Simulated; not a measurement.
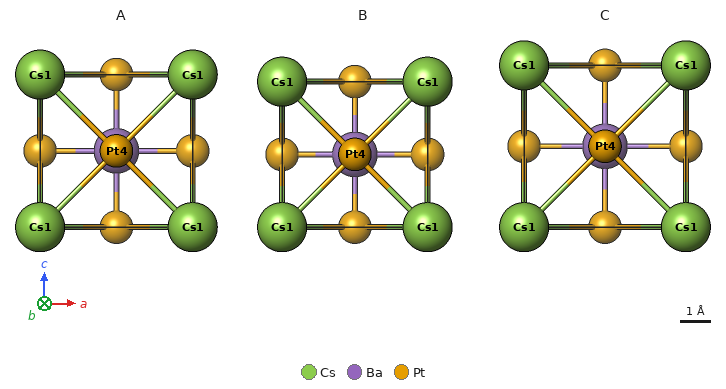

3 geometries from one relaxation of a crystal of CsBaPt₃ (built on the cubic perovskite type) (coarse preliminary run), in shuffled order. A ball-and-stick model of the cell of the calculation, seen along the b axis.

Case: cubic perovskite type (Pm-3m, No. 221).

Level of theory: DFT PBE, scalar-relativistic, plane waves, PAW. Set-up: plane-wave cutoff 420 eV; k-point mesh 4 × 4 × 4; occupations gaussian; smearing width 0.1 eV; no spin polarisation; cell and atoms relaxed; force threshold 0.04 eV/Å; at most 70 steps.

> Put them in the order of the run, from the start to the converged end.

B, A, C. They are steps 0, 1, 7, at +414 meV per atom, +107 meV per atom relative to the last. After 5 accepted moves (7 points after the start) the energy has fallen by 414 meV per atom. All forces vanish by symmetry, so only the cell relaxes. The pressure goes from 20.12 to 0.10 GPa. At 2 points the geometry stayed and the basis and grid were re-selected for the new cell (energy shift of 6.2 meV per atom at most each time). The atoms keep their places relative to the cell (all moves are under 0.005 Å). The drawn cell changes as follows: a = b = c 4.960 → 5.514 Å (+11.2 %); the volume changes by +37.4 %. Among the contacts that change: Cs–Pt 3.507 → 3.899 Å, Ba–Pt 2.480 → 2.757 Å. The space group stays Pm-3m (No. 221). The run took 32 s on 1 thread of Arm Neoverse V2 (shared host), peak memory 0.45 GiB.
